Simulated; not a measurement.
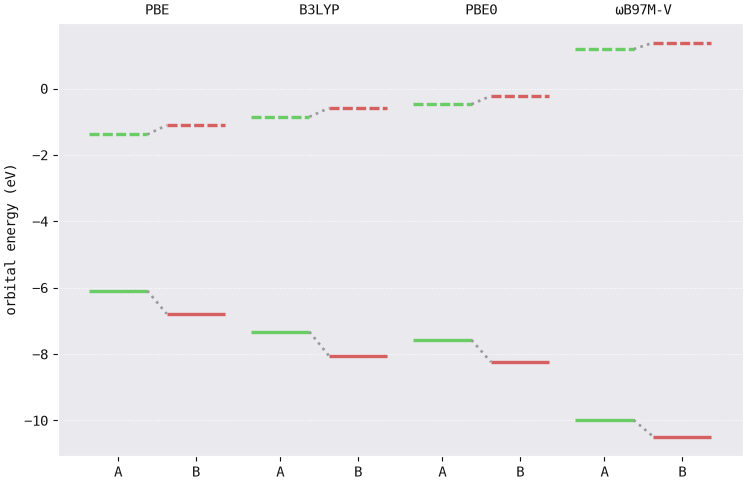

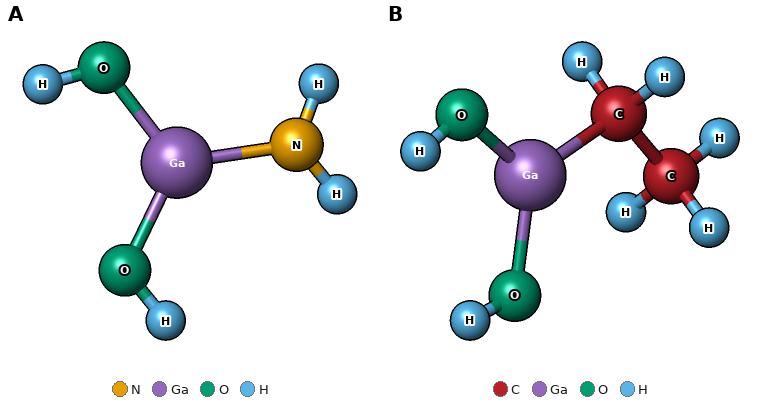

One change: A, GaNH₄O₂ (SMILES [NH2][Ga]([OH])[OH]), becomes B, C₂H₇GaO₂ (SMILES C[CH2][Ga]([OH])[OH]). NH₂ on Ga is replaced by C₂H₅. HOMO (solid) and LUMO (dashed) computed in def2-TZVPP at PBE0-D4/def2-TZVP geometries, both minima by their frequencies, gas phase. Empty levels above zero depend strongly on the basis.

Q: What does the change do to HOMO and LUMO?

A: PBE: the HOMO falls by 0.70 eV, the LUMO rises by 0.28 eV, and the separation goes from 4.71 to 5.68 eV. B3LYP: the HOMO falls by 0.72 eV, the LUMO rises by 0.26 eV, and the separation goes from 6.48 to 7.46 eV. PBE0: the HOMO falls by 0.67 eV, the LUMO rises by 0.25 eV, and the separation goes from 7.10 to 8.02 eV. ωB97M-V: the HOMO falls by 0.50 eV, the LUMO rises by 0.19 eV, and the separation goes from 11.17 to 11.86 eV.

Q: Do the functionals agree on the effect?

A: They agree on the direction for both levels; the HOMO shift lies between −0.72 and −0.50 eV and the LUMO shift between 0.19 and 0.28 eV, while the separations themselves differ by up to 6.5 eV between functionals.

Note: one conformer of each flexible molecule.
